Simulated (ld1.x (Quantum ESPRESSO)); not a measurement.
**Pseudopotential generation for tellurium: TM, PBE**

Do these settings give a usable potential? It is generated, then checked for transferability, scattering, ghosts and hardness.

Method: ld1.x (Quantum ESPRESSO) 7.5, PBE, scalar-relativistic.

## 1. Starting point

The settings as typed:

- element: tellurium (Te, Z = 52)
- type: norm-conserving Troullier–Martins (Kleinman–Bylander form)
- frozen core: [Kr] 4d10
- valence charge: 6
- reference configuration: 5s2 5p4
- partial waves: 5s (bound): rc 1.90 bohr; 5p (bound): rc 2.30 bohr
- local potential: all-electron potential smoothed inside 1.45 bohr (lloc = -1)
- core correction: not asked for

The nodes and maxima of the atom's own shells, from an earlier all-electron run, set the scale for the radii.

All-electron outer shells of the reference configuration (PBE, scalar-relativistic, ld1.x):

| shell | level (eV) | outermost node (bohr) | outermost maximum (bohr) |
| --- | --- | --- | --- |
| 4p | -114.41 | 0.38 | 0.74 |
| 4d | -41.65 | 0.36 | 0.81 |
| 5s | -15.11 | 0.91 | 1.80 |
| 5p | -5.95 | 1.00 | 2.17 |

## 2. The generation run

Input file Te.in:

```
 &input
   title='Te', zed=52., rel=1, dft='PBE', iswitch=3,
   config='[Kr] 4d10 5s2 5p4',
   nld=2, rlderiv=2.50, eminld=-3.0, emaxld=5.0, deld=0.02
 /
 &inputp
   pseudotype=2, tm=.true., lloc=-1, rcloc=1.45,
   nlcc=.false.,
   file_pseudopw='Te.UPF', file_wfcaegen='ae.wfc', file_wfcncgen='nc.wfc', file_beta='beta', file_chi='chi'
 /
2
5S  1  0   2.00   0.00  1.90  1.90  0.0
5P  2  1   4.00   0.00  2.30  2.30  0.0
 &test
   configts(1)='5s2 5p4'
 /
```

Launch:

```
$ ld1.x < Te.in > Te.out
```

What the program wrote to Te.out (without the banner and most projector matrices):

```text
     Program LD1 v.7.5
     --------------------------- All-electron run ----------------------------

     Te
     scalar relativistic calculation

     atomic number is 52.00
     dft =PBE   lsd =0 sic =0 latt =0  beta=0.20 tr2=1.0E-14
     Exchange-correlation= PBE
                           (   1   4   3   4   0   0   0)
     mesh =1245 r(mesh) =  99.36066 a.u. xmin = -7.00 dx = 0.01250
     1 Ry =  13.60569312 eV, c = 137.03599908

     n l     nl                  e(Ry)          e(Ha)          e(eV)
     1 0     1S 1( 2.00)     -2324.7109     -1162.3555    -31629.3034
     2 0     2S 1( 2.00)      -356.4935      -178.2468     -4850.3414
     2 1     2P 1( 6.00)      -320.0125      -160.0062     -4353.9918
     3 0     3S 1( 2.00)       -70.9437       -35.4718      -965.2379
     3 1     3P 1( 6.00)       -59.0864       -29.5432      -803.9118
     4 0     4S 1( 2.00)       -12.0823        -6.0411      -164.3877
     4 1     4P 1( 6.00)        -8.4089        -4.2045      -114.4091
     3 2     3D 1(10.00)       -41.1631       -20.5816      -560.0531
     4 2     4D 1(10.00)        -3.0615        -1.5307       -41.6533
     5 0     5S 1( 2.00)        -1.1104        -0.5552       -15.1083
     5 1     5P 1( 4.00)        -0.4375        -0.2188        -5.9531

     final scf error:  2.9E-15 reached in  25 iterations

     Etot =  -13588.969734 Ry,   -6794.484867 Ha, -184887.352059 eV

     Ekin =   14238.138353 Ry,    7119.069177 Ha,  193719.741078 eV
     Encl =  -32872.472217 Ry,  -16436.236108 Ha, -447252.769178 eV
     Eh   =    5396.402958 Ry,    2698.201479 Ha,   73421.802621 eV
     Exc  =    -351.038829 Ry,    -175.519414 Ha,   -4776.126579 eV

     normalization and overlap integrals

     s(1S/1S) =  1.000000  <r> =   0.0278  <r2> =    0.0010  r(max) =   0.0178
     s(2S/2S) =  1.000000  <r> =   0.1198  <r2> =    0.0169  r(max) =   0.1014
     s(2P/2P) =  1.000000  <r> =   0.1048  <r2> =    0.0134  r(max) =   0.0810
     s(3S/3S) =  1.000000  <r> =   0.3221  <r2> =    0.1186  r(max) =   0.2934
     s(3P/3P) =  1.000000  <r> =   0.3202  <r2> =    0.1189  r(max) =   0.2861
     s(4S/4S) =  1.000000  <r> =   0.7646  <r2> =    0.6608  r(max) =   0.7038
     s(4P/4P) =  1.000000  <r> =   0.8211  <r2> =    0.7688  r(max) =   0.7399
     s(3D/3D) =  1.000000  <r> =   0.2968  <r2> =    0.1043  r(max) =   0.2372
     s(4D/4D) =  1.000000  <r> =   0.9718  <r2> =    1.1108  r(max) =   0.8076
     s(5S/5S) =  1.000000  <r> =   2.0856  <r2> =    4.9430  r(max) =   1.7972
     s(5P/5P) =  1.000000  <r> =   2.6718  <r2> =    8.2888  r(max) =   2.1679

     ------------------------ End of All-electron run ------------------------

     --------------------- Generating NC pseudopotential ---------------------

      Generating local potential from pseudized AE potential:
      Matching radius rcloc =   1.4500

      Local pseudo, rcloc= 1.453 Estimated cut-off energy=    11.86 Ry

      Wfc   5S  rcut= 1.913  Using Troullier-Martins method

      Wfc   5P  rcut= 2.279  Using Troullier-Martins method

     ------------------- End of pseudopotential generation -------------------

     [... the all-electron block is printed once more ...]


     Computing logarithmic derivative in   2.50309
     Computing logarithmic derivative in   2.50309
     Computing the partial wave expansion
     R is outside the sphere for l=    0 j= 0.00
     R is outside the sphere for l=    1 j= 0.00

     ---------------------- Testing the pseudopotential ----------------------

     Te
     scalar relativistic calculation

     atomic number is 52.00   valence charge is  6.00
     dft =PBE   lsd =0 sic =0 latt =0  beta=0.20 tr2=1.0E-14
     mesh =1245 r(mesh) =  99.36066 xmin = -7.00 dx = 0.01250

     n l     nl             e AE (Ry)        e PS (Ry)    De AE-PS (Ry)
     1 0     5S   1( 2.00)       -1.11044       -1.11044        0.00001
     2 1     5P   1( 4.00)       -0.43754       -0.43755        0.00000

     eps = 6.8E-15  iter = 12

     Etot =  -13588.969734 Ry,   -6794.484867 Ha, -184887.352059 eV
     Etotps =   -16.118360 Ry,      -8.059180 Ha,    -219.301462 eV

     Ekin =       4.598209 Ry,       2.299104 Ha,      62.561815 eV
     Encl =     -34.846651 Ry,     -17.423325 Ha,    -474.112835 eV
     Ehrt =      13.131326 Ry,       6.565663 Ha,     178.660788 eV
     Ecxc =      -3.365865 Ry,      -1.682933 Ha,     -45.794929 eV
     Epseu=       4.364621 Ry,       2.182311 Ha,      59.383698 eV

     ---------------------- End of pseudopotential test ----------------------
```

Wall time 1.9 s (1 thread, shared host). This counts the later configuration tests of the new file too.

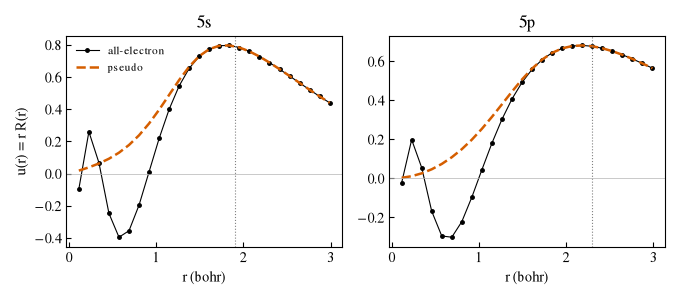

All-electron and pseudo partial waves (5s, 5p), with the matching radii dotted. The curves join 26 sampled radii, too few to resolve the innermost nodes.

## 3. Configuration tests

Input file Te.test.in:

```
 &input
   title='Te', zed=52., rel=1, dft='PBE', iswitch=2,
   config='[Kr] 4d10 5s2 5p4'
 /
 &test
   file_pseudo='Te.UPF', nconf=8,
   configts(1)='5s2 5p4',
   configts(2)='5s2 5p3',
   configts(3)='5s2 5p2',
   configts(4)='5s2 5p1',
   configts(5)='5s2 5p0',
   configts(6)='5s2 5p3.5',
   configts(7)='5s2 5p4.3',
   configts(8)='5s1 5p5'
 /
```

Launch:

```
$ ld1.x < Te.test.in > Te.test.out
```

Te.test.out, the pseudopotential blocks:

```text
     ---------------------- Testing the pseudopotential ----------------------

     Te
     scalar relativistic calculation

     atomic number is 52.00   valence charge is  6.00
     dft =PBE   lsd =0 sic =0 latt =0  beta=0.20 tr2=1.0E-14
     mesh =1245 r(mesh) =  99.36066 xmin = -7.00 dx = 0.01250

     n l     nl             e AE (Ry)        e PS (Ry)    De AE-PS (Ry)
     1 0     5S   1( 2.00)       -1.11044       -1.11044        0.00001
     2 1     5P   1( 4.00)       -0.43754       -0.43755        0.00000

     eps = 2.4E-16  iter =  6

     Etot =  -13588.969734 Ry,   -6794.484867 Ha, -184887.352059 eV
     Etotps =   -16.118360 Ry,      -8.059180 Ha,    -219.301462 eV

     Ekin =       4.598209 Ry,       2.299104 Ha,      62.561815 eV
     Encl =     -34.846651 Ry,     -17.423325 Ha,    -474.112836 eV
     Ehrt =      13.131326 Ry,       6.565663 Ha,     178.660789 eV
     Ecxc =      -3.365865 Ry,      -1.682933 Ha,     -45.794929 eV
     Epseu=       4.364621 Ry,       2.182311 Ha,      59.383699 eV

     ---------------------- End of pseudopotential test ----------------------

     ---------------------- Testing the pseudopotential ----------------------

     Te
     scalar relativistic calculation

     atomic number is 52.00   valence charge is  6.00
     dft =PBE   lsd =0 sic =0 latt =0  beta=0.20 tr2=1.0E-14
     mesh =1245 r(mesh) =  99.36066 xmin = -7.00 dx = 0.01250

     n l     nl             e AE (Ry)        e PS (Ry)    De AE-PS (Ry)
     1 0     5S   1( 2.00)       -1.72300       -1.71790       -0.00510  !
     2 1     5P   1( 3.00)       -1.00564       -1.00296       -0.00268

     eps = 4.2E-15  iter = 37

     Etot =  -13588.254684 Ry,   -6794.127342 Ha, -184877.623306 eV
     Etotps =   -15.404190 Ry,      -7.702095 Ha,    -209.584677 eV
     dEtot_ae =       0.715050 Ry
     dEtot_ps =       0.714171 Ry,   Delta E=       0.000880 Ry

     Ekin =       4.216215 Ry,       2.108108 Ha,      57.364530 eV
     Encl =     -31.143034 Ry,     -15.571517 Ha,    -423.722562 eV
     Ehrt =       9.789328 Ry,       4.894664 Ha,     133.190587 eV
     Ecxc =      -2.847311 Ry,      -1.423655 Ha,     -38.739639 eV
     Epseu=       4.580612 Ry,       2.290306 Ha,      62.322406 eV

     ---------------------- End of pseudopotential test ----------------------

     ---------------------- Testing the pseudopotential ----------------------

     Te
     scalar relativistic calculation

     atomic number is 52.00   valence charge is  6.00
     dft =PBE   lsd =0 sic =0 latt =0  beta=0.20 tr2=1.0E-14
     mesh =1245 r(mesh) =  99.36066 xmin = -7.00 dx = 0.01250

     n l     nl             e AE (Ry)        e PS (Ry)    De AE-PS (Ry)
     1 0     5S   1( 2.00)       -2.40445       -2.37066       -0.03379  !
     2 1     5P   1( 2.00)       -1.63930       -1.62412       -0.01518  !

     eps = 2.8E-15  iter = 95

     Etot =  -13586.937253 Ry,   -6793.468626 Ha, -184859.698745 eV
     Etotps =   -14.095049 Ry,      -7.047525 Ha,    -191.772917 eV
     dEtot_ae =       2.032481 Ry
     dEtot_ps =       2.023311 Ry,   Delta E=       0.009170 Ry

     Ekin =       4.088639 Ry,       2.044320 Ha,      55.628769 eV
     Encl =     -27.981993 Ry,     -13.990996 Ha,    -380.714407 eV
     Ehrt =       6.767989 Ry,       3.383995 Ha,      92.083187 eV
     Ecxc =      -2.274263 Ry,      -1.137132 Ha,     -30.942926 eV
     Epseu=       5.304578 Ry,       2.652289 Ha,      72.172460 eV

     ---------------------- End of pseudopotential test ----------------------

     ---------------------- Testing the pseudopotential ----------------------

     Te
     scalar relativistic calculation

     atomic number is 52.00   valence charge is  6.00
     dft =PBE   lsd =0 sic =0 latt =0  beta=0.20 tr2=1.0E-14
     mesh =1245 r(mesh) =  99.36066 xmin = -7.00 dx = 0.01250

     n l     nl             e AE (Ry)        e PS (Ry)    De AE-PS (Ry)
     1 0     5S   1( 2.00)       -3.13782       -3.05682       -0.08100  !
     2 1     5P   1( 1.00)       -2.32305       -2.29804       -0.02500  !

     eps = 4.1E-15  iter =145

     Etot =  -13584.960316 Ry,   -6792.480158 Ha, -184832.801151 eV
     Etotps =   -12.138885 Ry,      -6.069442 Ha,    -165.157942 eV
     dEtot_ae =       4.009418 Ry
     dEtot_ps =       3.979475 Ry,   Delta E=       0.029942 Ry

     Ekin =       4.716066 Ry,       2.358033 Ha,      64.165353 eV
     Encl =     -24.975448 Ry,     -12.487724 Ha,    -339.808287 eV
     Ehrt =       4.223740 Ry,       2.111870 Ha,      57.466905 eV
     Ecxc =      -1.715732 Ry,      -0.857866 Ha,     -23.343724 eV
     Epseu=       5.612490 Ry,       2.806245 Ha,      76.361810 eV

     ---------------------- End of pseudopotential test ----------------------

     ---------------------- Testing the pseudopotential ----------------------

     Te
     scalar relativistic calculation

     atomic number is 52.00   valence charge is  6.00
     dft =PBE   lsd =0 sic =0 latt =0  beta=0.20 tr2=1.0E-14
     mesh =1245 r(mesh) =  99.36066 xmin = -7.00 dx = 0.01250

     n l     nl             e AE (Ry)        e PS (Ry)    De AE-PS (Ry)
     1 0     5S   1( 2.00)       -3.91293       -3.90815       -0.00478
     2 1     5P   1( 0.00)       -3.04765       -3.09344        0.04579  !

     eps = 9.3E-15  iter = 23

     Etot =  -13582.278844 Ry,   -6791.139422 Ha, -184796.317860 eV
     Etotps =    -9.422847 Ry,      -4.711423 Ha,    -128.204363 eV
     dEtot_ae =       6.690890 Ry
     dEtot_ps =       6.695513 Ry,   Delta E=      -0.004623 Ry

     Ekin =       1.777391 Ry,       0.888695 Ha,      24.182630 eV
     Encl =     -15.000878 Ry,      -7.500439 Ha,    -204.097338 eV
     Ehrt =       1.913186 Ry,       0.956593 Ha,      26.030224 eV
     Ecxc =      -1.079947 Ry,      -0.539974 Ha,     -14.693429 eV
     Epseu=       2.967401 Ry,       1.483701 Ha,      40.373549 eV

     ---------------------- End of pseudopotential test ----------------------

     ---------------------- Testing the pseudopotential ----------------------

     Te
     scalar relativistic calculation

     atomic number is 52.00   valence charge is  6.00
     dft =PBE   lsd =0 sic =0 latt =0  beta=0.20 tr2=1.0E-14
     mesh =1245 r(mesh) =  99.36066 xmin = -7.00 dx = 0.01250

     n l     nl             e AE (Ry)        e PS (Ry)    De AE-PS (Ry)
     1 0     5S   1( 2.00)       -1.40661       -1.40491       -0.00170
     2 1     5P   1( 3.50)       -0.71205       -0.71112       -0.00093

     eps = 7.5E-15  iter = 34

     Etot =  -13588.683276 Ry,   -6794.341638 Ha, -184883.454598 eV
     Etotps =   -15.832040 Ry,      -7.916020 Ha,    -215.405877 eV
     dEtot_ae =       0.286458 Ry
     dEtot_ps =       0.286320 Ry,   Delta E=       0.000138 Ry

     Ekin =       4.427657 Ry,       2.213828 Ha,      60.241338 eV
     Encl =     -33.040868 Ry,     -16.520434 Ha,    -449.543905 eV
     Ehrt =      11.442923 Ry,       5.721462 Ha,     155.688904 eV
     Ecxc =      -3.116911 Ry,      -1.558455 Ha,     -42.407733 eV
     Epseu=       4.455158 Ry,       2.227579 Ha,      60.615519 eV

     ---------------------- End of pseudopotential test ----------------------

     ---------------------- Testing the pseudopotential ----------------------

     Te
     scalar relativistic calculation

     atomic number is 52.00   valence charge is  6.00
     dft =PBE   lsd =0 sic =0 latt =0  beta=0.20 tr2=1.0E-14
     mesh =1245 r(mesh) =  99.36066 xmin = -7.00 dx = 0.01250

     n l     nl             e AE (Ry)        e PS (Ry)    De AE-PS (Ry)
     1 0     5S   1( 2.00)       -0.94445       -0.94506        0.00062
     2 1     5P   1( 4.30)       -0.28375       -0.28408        0.00033

     eps = 7.7E-15  iter = 33

     Etot =  -13589.077671 Ry,   -6794.538835 Ha, -184888.820609 eV
     Etotps =   -16.226382 Ry,      -8.113191 Ha,    -220.771170 eV
     dEtot_ae =      -0.107936 Ry
     dEtot_ps =      -0.108022 Ry,   Delta E=       0.000085 Ry

     Ekin =       4.674305 Ry,       2.337152 Ha,      63.597157 eV
     Encl =     -35.853506 Ry,     -17.926753 Ha,    -487.811793 eV
     Ehrt =      14.139805 Ry,       7.069903 Ha,     192.381852 eV
     Ecxc =      -3.502504 Ry,      -1.751252 Ha,     -47.653991 eV
     Epseu=       4.315517 Ry,       2.157759 Ha,      58.715605 eV

     ---------------------- End of pseudopotential test ----------------------

     ---------------------- Testing the pseudopotential ----------------------

     Te
     scalar relativistic calculation

     atomic number is 52.00   valence charge is  6.00
     dft =PBE   lsd =0 sic =0 latt =0  beta=0.20 tr2=1.0E-14
     mesh =1245 r(mesh) =  99.36066 xmin = -7.00 dx = 0.01250

     n l     nl             e AE (Ry)        e PS (Ry)    De AE-PS (Ry)
     1 0     5S   1( 1.00)       -1.16552       -1.16103       -0.00450
     2 1     5P   1( 5.00)       -0.47804       -0.47588       -0.00215

     eps = 4.5E-15  iter = 37

     Etot =  -13588.289507 Ry,   -6794.144754 Ha, -184878.097105 eV
     Etotps =   -15.439002 Ry,      -7.719501 Ha,    -210.058330 eV
     dEtot_ae =       0.680227 Ry
     dEtot_ps =       0.679358 Ry,   Delta E=       0.000869 Ry

     Ekin =       4.896988 Ry,       2.448494 Ha,      66.626922 eV
     Encl =     -34.138366 Ry,     -17.069183 Ha,    -464.476133 eV
     Ehrt =      12.863674 Ry,       6.431837 Ha,     175.019207 eV
     Ecxc =      -3.295052 Ry,      -1.647526 Ha,     -44.831469 eV
     Epseu=       4.233753 Ry,       2.116876 Ha,      57.603144 eV

     ---------------------- End of pseudopotential test ----------------------
```

The tests as a table, with energies relative to 5s2 5p4.

| valence configuration | charge | ΔE all-electron (eV) | error AE − PS (meV) |
| --- | --- | --- | --- |
| 5s2 5p3 | +1 | 9.729 | +12 |
| 5s2 5p2 | +2 | 27.653 | +125 |
| 5s2 5p1 | +3 | 54.551 | +407 |
| 5s2 5p0 | +4 | 91.034 | -63 |
| 5s2 5p3.5 | +0.5 | 3.897 | +1.9 |
| 5s2 5p4.3 | -0.3 | -1.469 | +1.2 |
| 5s1 5p5 | 0 | 9.255 | +12 |

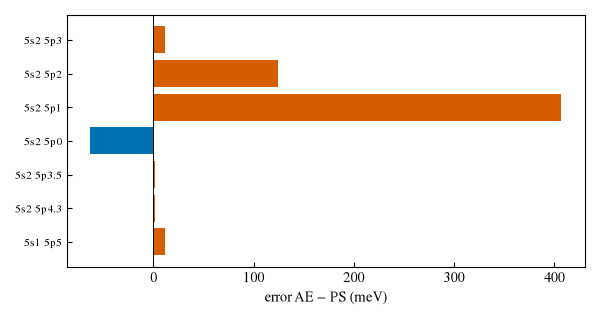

Error of the potential in each test configuration.

## 4. Logarithmic derivatives

Taken from the files of the generation run. The phase is arctan(r·u′/u) with u = r·R, unwrapped, with energies in Ry. A pole is an energy at which the radial function vanishes at the test radius. The pseudo phase is shifted by a multiple of π to meet the all-electron one at the reference energy. Levels narrower than the energy grid can be missing from the poles. The last column is the largest difference on the grid between −1 and +1 Ry.

| channel | radius (bohr) | reference (Ry) | poles AE | poles PS | window around the reference with phases within 0.05 rad (Ry) | largest difference near zero (rad) |
| --- | --- | --- | --- | --- | --- | --- |
| s | 2.50 | -1.11 | 0.13 | 0.12 | below 2.7 | 0.004 |
| p | 2.50 | -0.44 | 1.52 | 0.27, 1.77 | below 0.1 | 3.099 |

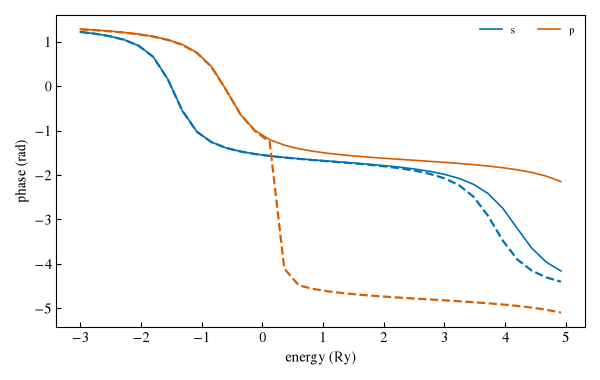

All-electron (solid) and pseudo (dashed) phases against energy.

## 5. Cutoff and ghost test in a Bessel basis

This step uses the generator's waves and projectors in a separate script. Basis: spherical Bessel functions vanishing at 20 bohr, q² up to the cutoff; potential fixed at the reference.

All-electron valence levels (Ry): 5s -1.1104, 5p -0.4375. The lowest levels of each channel (Ry) by cutoff; the last column sums, over occupied levels, occupation times the distance from the level at 400 Ry. A positive value at high cutoff is not a bound level.

```tsv
cutoff (Ry)	s #1	s #2	p #1	d #1	f #1	Σ f·Δε (mRy)
8	-1.0962	-0.1528	-0.4284	-0.0813	0.1128	65.1
12	-1.9321	-1.0954	-0.4339	-0.2726	0.1128	44.9
18	-4.6526	-1.0993	-0.4372	-0.5346	0.1128	23.8
30	-6.7313	-1.1086	-0.4374	-0.7775	0.1128	4.2
40	-7.2175	-1.1101	-0.4375	-0.8544	0.1128	0.7
50	-7.2979	-1.1102	-0.4375	-0.8727	0.1128	0.5
400	-7.3165	-1.1104	-0.4375	-0.8784	0.1128	0.0
```

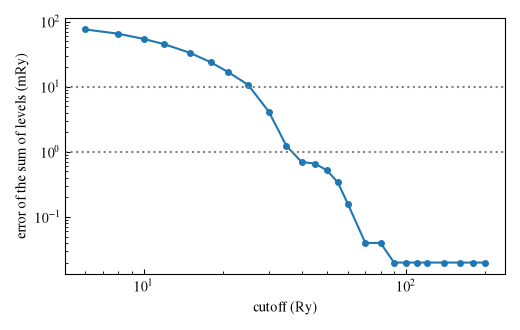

Occupation-weighted error of the valence levels against the cutoff; the dotted lines mark 10 and 1 mRy.

The sum stays within 10 mRy from 30 Ry and within 1 mRy from 40 Ry. The sum leaves out empty levels, which can need more. Ghost test: ghost states, bound below the all-electron valence or empty levels of the same l: s at -99.5 eV, d at -12.0 eV.

## 6. What came out

| quantity | value |
| --- | --- |
| cutoffs for 10 and 1 mRy, occupied levels | 30 Ry and 40 Ry |
| bound ghosts | s at -99.55 eV, d at -11.95 eV |
| largest test error (AE − PS) | +407 meV, for 5s2 5p1 |
| largest phase difference near zero energy, channels read | 3.099 rad |

**Reading.** It has a bound ghost (s, d), a state that the atom doesn't have, and that rules the file out. The worst unpolarised test, 5s2 5p1, is off by 407 meV on 54.6 eV; by total energies transferability rates as poor. That test lies far up in energy; among those under 40 eV, nearer to bonding, the largest error is 125 meV. It counts as soft on the atom at that tolerance, with 30 Ry needed at the looser tolerance. The slowest occupied level is 5s: taken alone it needs 35 Ry to come within 1 mRy, against 18 Ry for 5p. Of the channels read, p scatters worst near zero energy, by up to 3.10 rad. A step near π is an extra or missing state, not a misfit of shape. The pseudo curves have a pole with no partner nearby in the atom's: p at 0.27 Ry. At positive energy that is a spurious or a displaced resonance.
